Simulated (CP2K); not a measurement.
**PM6 run of MnCl2 (SMILES [Cl][Mn][Cl])**

Aim: the energy difference between two shapes of MnCl2 at PM6, from 2 runs. 

The results are computed with CP2K 2026.2.

8 further runs of the same task are left out: 5 that didn't finish, 3 set aside as unsound or not needed.

## Step 1: The molecule

MnCl2 has 3 atoms, charge 0, and is taken as a sextet. As SMILES, `[Cl][Mn][Cl]`. Geometry: a GFN2-xTB relaxation, a rough one for these elements and not checked as a minimum.

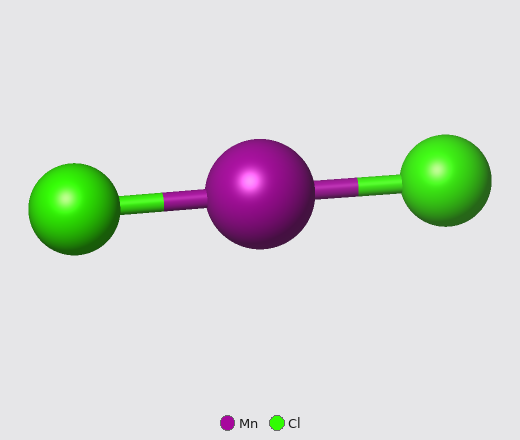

The structure, seen from a chosen angle (manganese purple, chlorine green).

## Step 2: Energy and gradient at PM6

qs.inp reads:

```
&GLOBAL
  PROJECT_NAME qs
  RUN_TYPE ENERGY_FORCE
  PRINT_LEVEL MEDIUM
&END GLOBAL
&FORCE_EVAL
  METHOD Quickstep
  &DFT
    MULTIPLICITY 6
    LSD T
    &QS
      METHOD PM6
      EPS_DEFAULT 1.0E-10
      &SE
        &COULOMB
          CUTOFF [angstrom] 50
          RC_RANGE [angstrom] 0
        &END COULOMB
        &EXCHANGE
          CUTOFF [angstrom] 50
          RC_RANGE [angstrom] 0
        &END EXCHANGE
      &END SE
    &END QS
    &POISSON
      PERIODIC NONE
      POISSON_SOLVER ANALYTIC
    &END POISSON
    &SCF
      SCF_GUESS ATOMIC
      EPS_SCF 1.0E-07
      MAX_SCF 30
      &OT
        MINIMIZER DIIS
        PRECONDITIONER FULL_ALL
      &END OT
      &OUTER_SCF
        EPS_SCF 1.0E-07
        MAX_SCF 10
      &END OUTER_SCF
    &END SCF
    &PRINT
      &MOMENTS
        PERIODIC F
        REFERENCE COM
        MAX_MOMENT 1
      &END MOMENTS
      &MO_CUBES
        NLUMO 3
        NHOMO -1
        WRITE_CUBE F
      &END MO_CUBES
      &HIRSHFELD OFF
      &END HIRSHFELD
    &END PRINT
  &END DFT
  &SUBSYS
    &CELL
      ABC 10 10 14
      PERIODIC NONE
    &END CELL
    &COORD
      UNIT bohr
      Mn    -0.0113573    -0.0065573    -0.0005480
      Cl    -0.0222610    -0.0312561     3.7329461
      Cl     0.0336182     0.0377945    -3.7323981
    &END COORD
    &TOPOLOGY
      &CENTER_COORDINATES
      &END CENTER_COORDINATES
    &END TOPOLOGY
  &END SUBSYS
  &PRINT
    &FORCES ON
    &END FORCES
  &END PRINT
&END FORCE_EVAL
```

Started as:

```
$ OMP_NUM_THREADS=1 cp2k.psmp qs.inp > qs.out
```

Log:

```text
CP2K| version string:                                       CP2K version 2026.2
 CP2K| Input file name                                                    qs.inp

 GLOBAL| Basis set file name                                           BASIS_SET
 GLOBAL| Potential file name                                           POTENTIAL
 GLOBAL| Coordinate file name                                      __STD_INPUT__
 GLOBAL| Method name                                                        CP2K
 GLOBAL| Project name                                                         qs
 GLOBAL| Run type                                                   ENERGY_FORCE
 GLOBAL| FFT library                                                       FFTW3
 GLOBAL| Diagonalization library                                       ScaLAPACK
 GLOBAL| Global print level                                               MEDIUM
 GLOBAL| Total number of message passing processes                             1
 GLOBAL| Number of threads for this process                                    1
 GLOBAL| CPU model name                                 Intel(R) Xeon(R) 6975P-C

 CELL| Volume [angstrom^3]:                                          1400.000000
 CELL| Vector a [angstrom]:      10.000     0.000     0.000   |a| =    10.000000
 CELL| Vector b [angstrom]:       0.000    10.000     0.000   |b| =    10.000000
 CELL| Vector c [angstrom]:       0.000     0.000    14.000   |c| =    14.000000
 CELL| Angle (b,c), alpha [degree]:                                    90.000000
 CELL| Angle (a,c), beta  [degree]:                                    90.000000
 CELL| Angle (a,b), gamma [degree]:                                    90.000000
 CELL| Numerically orthorhombic:                                             YES
 CELL| Periodicity                                                          NONE

 GENERATE|  Preliminary Number of Bonds generated:                             0
 GENERATE|  Achieved consistency in connectivity generation.

                                   2008 - 2015

 SEMIEMPIRICAL|                             Coulomb Integral cutoff/taper values
 SEMIEMPIRICAL| Cutoff [a.u.]                                             94.486
 SEMIEMPIRICAL| Taper  [a.u.]                                             94.486
 SEMIEMPIRICAL| Range  [a.u.]                                              0.000

 SEMIEMPIRICAL|                            Exchange Integral cutoff/taper values
 SEMIEMPIRICAL| Cutoff [a.u.]                                             94.486
 SEMIEMPIRICAL| Taper  [a.u.]                                             94.486
 SEMIEMPIRICAL| Range  [a.u.]                                              0.000

 ATOMIC KIND INFORMATION

  1. Atomic kind: Mn                                    Number of atoms:       1

     Orbital Basis Set                                          Manganese_STO-6G

       Number of orbital shell sets:                                           3
       Number of orbital shells:                                               3
       Number of primitive Cartesian functions:                               18
       Number of Cartesian basis functions:                                   10
       Number of spherical basis functions:                                    9
       Norm type:                                                              2

     AE Potential information for                                      Manganese
       Gaussian exponent of the core charge distribution:               1.461027
       Electronic configuration (s p d ...):                       2   0   5   0

  2. Atomic kind: Cl                                    Number of atoms:       2

     Orbital Basis Set                                           Chlorine_STO-6G

       Number of orbital shell sets:                                           3
       Number of orbital shells:                                               3
       Number of primitive Cartesian functions:                               18
       Number of Cartesian basis functions:                                   10
       Number of spherical basis functions:                                    9
       Norm type:                                                              2

     AE Potential information for                                       Chlorine
       Gaussian exponent of the core charge distribution:               2.040608
       Electronic configuration (s p d ...):                       2   5   0   0

 MOLECULE KIND INFORMATION

 All atoms are their own molecule, skipping detailed information

 TOTAL NUMBERS AND MAXIMUM NUMBERS

  Total number of            - Atomic kinds:                                   2
                             - Atoms:                                          3
                             - Shell sets:                                     9
                             - Shells:                                         9
                             - Primitive Cartesian functions:                 54
                             - Cartesian basis functions:                     30
                             - Spherical basis functions:                     27

  Maximum angular momentum of the orbital basis functions:                     2

 MODULE QUICKSTEP: ATOMIC COORDINATES IN ANGSTROM

   Atom Kind Element         X             Y             Z       Z(eff)     Mass
      1    1 Mn   25      4.990985      4.994800      6.999565   7.0000  54.9380
      2    2 Cl   17      4.985215      4.981730      8.975245   7.0000  35.4530
      3    2 Cl   17      5.014785      5.018270      5.024755   7.0000  35.4530

 SCF PARAMETERS         Density guess:                                    ATOMIC
                        --------------------------------------------------------
                        max_scf:                                              30
                        max_scf_history:                                       0
                        max_diis:                                              4
                        --------------------------------------------------------
                        eps_scf:                                        1.00E-07
                        eps_scf_history:                                0.00E+00
                        eps_diis:                                       0.00E+00
                        eps_eigval:                                     1.00E-05
                        --------------------------------------------------------
                        level_shift [a.u.]:                             0.000000
                        --------------------------------------------------------
                        Outer loop SCF in use
                        No variables optimised in outer loop
                        eps_scf                                         1.00E-07
                        max_scf                                               10
                        No outer loop optimization
                        step_size                                       5.00E-01

 PW_GRID| Information for grid number                                          1
 PW_GRID| Cutoff [a.u.]                                                      1.0
 PW_GRID| spherical cutoff:                                                   NO
 PW_GRID|   Bounds   1             -4       4                Points:           9
 PW_GRID|   Bounds   2             -4       4                Points:           9
 PW_GRID|   Bounds   3             -6       5                Points:          12
 PW_GRID| Volume element (a.u.^3)   9.720         Volume (a.u.^3)      9447.6684
 PW_GRID| Grid span                                                    FULLSPACE

 POISSON| Solver                                                        ANALYTIC
 POISSON| Periodicity                                                       NONE

 Extrapolation method: initial_guess

 Spin 1

 Number of electrons:                                                         13
 Number of occupied orbitals:                                                 13
 Number of molecular orbitals:                                                13

 Spin 2

 Number of electrons:                                                          8
 Number of occupied orbitals:                                                  8
 Number of molecular orbitals:                                                 8

 Number of orbital functions:                                                 27
 Number of independent orbital functions:                                     27

 SCF WAVEFUNCTION OPTIMIZATION

  ----------------------------------- OT ---------------------------------------
  Minimizer      : DIIS                : direct inversion
                                         in the iterative subspace
                                         using   7 DIIS vectors
                                         safer DIIS on
  Preconditioner : FULL_ALL            : diagonalization, state selective
  Precond_solver : DEFAULT
  stepsize       :    0.15000000                  energy_gap     :    0.08000000
  eps_taylor     :   0.10000E-15                  max_taylor     :             4
  ----------------------------------- OT ---------------------------------------

  Step     Update method      Time    Convergence         Total energy    Change
  ------------------------------------------------------------------------------
     1 OT DIIS     0.15E+00    0.0     0.06721275       -24.8486195906 -2.48E+01
     2 OT DIIS     0.15E+00    0.0     0.06492005       -25.2273749335 -3.79E-01
     3 OT DIIS     0.15E+00    0.0     0.05233786       -25.4841925731 -2.57E-01
     4 OT DIIS     0.15E+00    0.0     0.04865848       -25.6525092551 -1.68E-01
     5 OT DIIS     0.15E+00    0.0     0.03706977       -25.8098609588 -1.57E-01
     6 OT DIIS     0.15E+00    0.0     0.02994134       -25.9003694147 -9.05E-02
     7 OT DIIS     0.15E+00    0.0     0.04121319       -25.8998769734  4.92E-04
     8 OT DIIS     0.15E+00    0.0     0.03405192       -25.9413284180 -4.15E-02
     9 OT DIIS     0.15E+00    0.0     0.01798593       -25.9959777880 -5.46E-02
    10 OT DIIS     0.15E+00    0.0     0.01252262       -26.0077481291 -1.18E-02
    11 OT DIIS     0.15E+00    0.0     0.00654028       -26.0276329878 -1.99E-02
    12 OT DIIS     0.15E+00    0.0     0.00404221       -26.0297857274 -2.15E-03
    13 OT DIIS     0.15E+00    0.0     0.00194110       -26.0325269229 -2.74E-03
    14 OT DIIS     0.15E+00    0.0     0.00167257       -26.0333487502 -8.22E-04
    15 OT DIIS     0.15E+00    0.0     0.00078977       -26.0336227727 -2.74E-04
    16 OT DIIS     0.15E+00    0.0     0.00062497       -26.0337356467 -1.13E-04
    17 OT DIIS     0.15E+00    0.0     0.00048593       -26.0337996577 -6.40E-05
    18 OT DIIS     0.15E+00    0.0     0.00032587       -26.0338906382 -9.10E-05
    19 OT DIIS     0.15E+00    0.0     0.00025351       -26.0339228079 -3.22E-05
    20 OT DIIS     0.15E+00    0.0     0.00018337       -26.0339438474 -2.10E-05
    21 OT DIIS     0.15E+00    0.0     0.00013217       -26.0339572646 -1.34E-05
    22 OT DIIS     0.15E+00    0.0     0.00008699       -26.0339646489 -7.38E-06
    23 OT DIIS     0.15E+00    0.0     0.00005612       -26.0339674288 -2.78E-06
    24 OT DIIS     0.15E+00    0.0     0.00003713       -26.0339686295 -1.20E-06
    25 OT DIIS     0.15E+00    0.0     0.00003036       -26.0339689412 -3.12E-07
    26 OT DIIS     0.15E+00    0.0     0.00002062       -26.0339692933 -3.52E-07
    27 OT DIIS     0.15E+00    0.0     0.00001493       -26.0339694563 -1.63E-07
    28 OT DIIS     0.15E+00    0.0     0.00001269       -26.0339695160 -5.96E-08
    29 OT DIIS     0.15E+00    0.0     0.00000949       -26.0339695955 -7.95E-08
    30 OT DIIS     0.15E+00    0.0     0.00000819       -26.0339696295 -3.40E-08

  Leaving inner SCF loop after reaching    30 steps.

  Core-core repulsion energy [eV]:                            704.20374040036802
  Core Hamiltonian energy [eV]:                             -1147.07981727187416
  Two-electron integral energy [eV]:                         -531.08852805214951
  Electronic energy [eV]:                                   -1412.62408129794903

  Total energy [eV]:                                         -708.42034089758090

  Atomic reference energy [eV]:                               707.07032774842173
  Heat of formation [kcal/mol]:                               -31.13204526646433

  outer SCF iter =    1 RMS gradient =   0.82E-05 energy =        -26.0339696295

  ----------------------------------- OT ---------------------------------------
  Minimizer      : DIIS                : direct inversion
                                         in the iterative subspace
                                         using   7 DIIS vectors
                                         safer DIIS on
  Preconditioner : FULL_ALL            : diagonalization, state selective
  Precond_solver : DEFAULT
  stepsize       :    0.15000000                  energy_gap     :    0.08000000
  eps_taylor     :   0.10000E-15                  max_taylor     :             4
  ----------------------------------- OT ---------------------------------------

  Step     Update method      Time    Convergence         Total energy    Change
  ------------------------------------------------------------------------------
     1 OT DIIS     0.15E+00    0.0     0.00001496       -26.0339696732 -4.37E-08
     2 OT DIIS     0.15E+00    0.0     0.00001255       -26.0339696907 -1.75E-08
     3 OT DIIS     0.15E+00    0.0     0.00000268       -26.0339697327 -4.20E-08
     4 OT DIIS     0.15E+00    0.0     0.00000051       -26.0339697343 -1.67E-09
     5 OT DIIS     0.15E+00    0.0     0.00000014       -26.0339697344 -6.58E-11
     6 OT DIIS     0.15E+00    0.0     0.00000005       -26.0339697344 -4.72E-12

  *** SCF run converged in     6 steps ***

  Core-core repulsion energy [eV]:                            704.20374040036802
  Core Hamiltonian energy [eV]:                             -1147.07960106293081
  Two-electron integral energy [eV]:                         -531.08896618060930
  Electronic energy [eV]:                                   -1412.62408415323534

  Total energy [eV]:                                         -708.42034375286744

  Atomic reference energy [eV]:                               707.07032774842173
  Heat of formation [kcal/mol]:                               -31.13211111094080

  outer SCF iter =    2 RMS gradient =   0.48E-07 energy =        -26.0339697344
  outer SCF loop converged in   2 iterations or   36 steps

 POPULATION ANALYSIS

 # Atom  Element  Kind  Atomic population (alpha,beta)   Net charge  Spin moment
      1     Mn       1           5.657733     0.743039     0.599227     4.914694
      2     Cl       2           3.671238     3.628713    -0.299951     0.042524
      3     Cl       2           3.671029     3.628248    -0.299277     0.042782
 # Total charge and spin        13.000000     8.000000     0.000000

 SE_DIPOLE| Dipole type                                             non-periodic
 SE_DIPOLE| Moment [a.u.]           0.01115072       0.00642160       0.00258595
 SE_DIPOLE| Moment [Debye]          0.02834231       0.01632209       0.00657283
 SE_DIPOLE| Derivative [a.u.]       0.00000000       0.00000000       0.00000000

 *** WARNING in qs_scf_post_se.F:140 :: Printing of MO cube files not ***
 *** implemented for Semi-Empirical method.                           ***

 ENERGY| Total FORCE_EVAL ( QS ) energy [hartree]            -26.033969734405694

 FORCES| Atomic forces [hartree/bohr]
 FORCES|   Atom     x               y               z               |f|
 FORCES|      1  8.34829896E-05  4.76811459E-05  1.01851395E-04   1.40059301E-04
 FORCES|      2 -6.73529204E-05 -5.53336519E-05  3.33991894E-03   3.34105624E-03
 FORCES|      3 -1.61300691E-05  7.65250598E-06 -3.44177034E-03   3.44181664E-03
 FORCES| Sum     1.73472348E-18 -5.20417043E-18  4.44089210E-16
 FORCES| Total atomic force                                       4.44123090E-16

 MEMORY| Estimated peak process memory [MiB]                                 189

 -------------------------------------------------------------------------------
 ----                             MULTIGRID INFO                            ----
 -------------------------------------------------------------------------------
 total grid count     :          1332              cutoff [a.u.]            1.00

 -------------------------------------------------------------------------------
 -                                                                             -
 -                                T I M I N G                                  -
 -                                                                             -
 -------------------------------------------------------------------------------
 SUBROUTINE                       CALLS  ASD         SELF TIME        TOTAL TIME
                                MAXIMUM       AVERAGE  MAXIMUM  AVERAGE  MAXIMUM
 CP2K                                 1  1.0    0.003    0.003    0.359    0.359
 qs_forces                            1  2.0    0.000    0.000    0.353    0.353
 qs_energies                          1  3.0    0.000    0.000    0.350    0.350
 scf_env_do_scf                       1  4.0    0.000    0.000    0.347    0.347
 scf_env_do_scf_inner_loop           36  5.0    0.002    0.002    0.333    0.333
 qs_scf_new_mos                      36  6.0    0.000    0.000    0.304    0.304
 qs_scf_loop_do_ot                   36  7.0    0.000    0.000    0.304    0.304
 ot_scf_mini                         36  8.0    0.000    0.000    0.291    0.291
 dbcsr_multiply_generic            1518 11.2    0.016    0.016    0.268    0.268
 ot_mini                             36  9.0    0.000    0.000    0.197    0.197
 qs_ot_get_derivative                72 10.0    0.000    0.000    0.157    0.157
 make_m2s                          3036 12.2    0.009    0.009    0.137    0.137
 qs_ot_get_derivative_diag           58 11.0    0.000    0.000    0.107    0.107
 make_images                       3036 13.2    0.019    0.019    0.085    0.085
 qs_ot_get_p                         76  8.9    0.000    0.000    0.068    0.068
 -------------------------------------------------------------------------------

 -------------------------------------------------------------------------------
```

Run time: 1.2 s. Hardware: 1 thread of Intel Xeon 6975P-C (Granite Rapids), shared host; peak memory 0.19 GiB.

[end of part 1 of 2]
